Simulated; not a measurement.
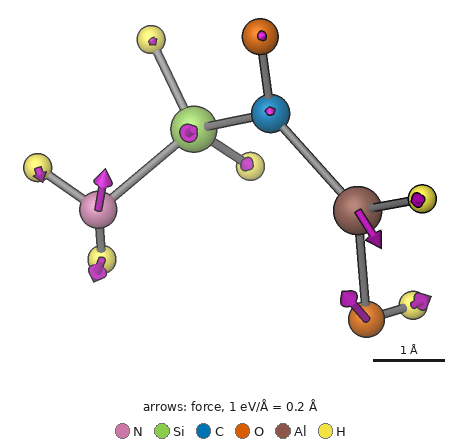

Starting geometry of CH₆AlNO₂Si with the computed forces as purple arrows. The picture is a ball-and-stick view, seen at a tilt.

The run was meant to prepare an end point of a later path (torsion) calculation, from a guessed geometry; whether the relaxed structure still is that end point isn't judged here.

All numbers below come from RKS PBE0/STO-3G. Settings: no spin polarisation; force threshold 0.015 eV/Å; at most 40 steps.

**What follows when this structure is relaxed?**

It isn't relaxed: the largest force vector, on an O atom, is 4.19 eV/Å. The final displacements have little in common with the starting forces (cosine between the two patterns 0.10). An H atom moves most after the best rigid fit: 2.50 Å. Largest moves by element: H 2.50 Å, O 1.91 Å, N 1.16 Å, Al 1.04 Å, C 0.80 Å, Si 0.45 Å. Near-neighbour distances that change, for instance: Al–N 4.046 → 1.969 Å, C–Si 1.868 → 2.017 Å, Al–O 1.855 → 1.721 Å, Al–H 1.569 → 1.497 Å. New bonds form: Al–N (4.05 → 1.97 Å). Bond angles that change, for instance: Si–C–Al 120.6° → 92.8°, N–Si–C 110.3° → 85.1°, C–Si–H 110.2° → 126.8°. The energy falls by 65.7 kcal/mol in 29 accepted moves (30 points after the start). The largest force component goes from 3.4 to 0.0057 eV/Å. The line search rejected the trial step at point 18 of the run, counted from 0.

Limits of the set-up: STO-3G is a minimal basis, so the numbers are rough.

The PBE0/STO-3G relaxation behind this (12 atoms in its input) took 2.4 min (wall time) on one thread of AMD EPYC 7R43 (Zen 3), with a peak memory of 0.19 GiB. Command: `dft run input.yaml --threads 1 --pin off --max-ram 2048MiB --backend cpu --events-out ev --progress --plain --runs-dir out`. The host was shared with other jobs. The program was a development build.
